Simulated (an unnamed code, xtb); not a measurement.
Ligand exchange: LiBr + C2HF3 → LiF + C2HBrF2

Gas-phase species: LiBr, singlet; C2HF3 (trifluoroethylene) `FC=C(F)F`, singlet; LiF, singlet; C2HBrF2 `F/C=C(\F)Br`, singlet. The partners trade Br for F: Li–Br and C–F bonds give way to Li–F and C–Br.

Shapes, held fixed at every level: PBE0-D4/def2-TZVP. Programs: unnamed code, xtb 6.7.1. Electronic energies: no zero-point or thermal term.

| level | kind | ΔE (kJ/mol) | less CCSD(T)/def2-TZVPP |
| --- | --- | --- | --- |
| GFN1-xTB | semi-empirical | +50.3 | +7.0 |
| HF/def2-TZVPP | Hartree–Fock | +94.3 | +51.0 |
| B3LYP-D4/def2-TZVPP | global hybrid | +38.8 | -4.5 |
| PBE0-D4/def2-TZVPP | global hybrid | +49.3 | +6.0 |
| wB97X-V/def2-TZVPP | range-separated hybrid | +49.7 | +6.4 |
| B2PLYP/def2-TZVPP | double hybrid | +41.1 | -2.2 |
| MP2/def2-TZVPP | perturbation theory | +31.5 | -11.8 |
| CCSD(T)/def2-TZVPP | coupled cluster or CI | +43.3 | 0.0 |

The highest level, CCSD(T)/def2-TZVPP, gives ΔE = +43.3 kJ/mol; the levels span +31.5 to +94.3. The column of differences is taken from that level and isn't an error. No measured value is set beside it here. Relativity is left out for Br. Outer-core shells of Br, Li are correlated, in sets that cover them unevenly. Sets without diffuse functions underbind ionic bonds of s-block metals.

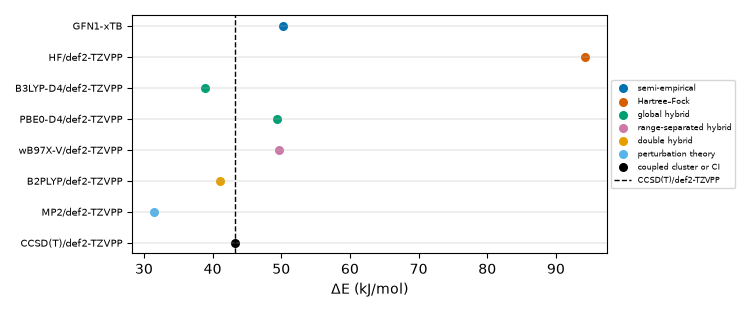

The values of the table, level by level.

The unnamed code was a development build.
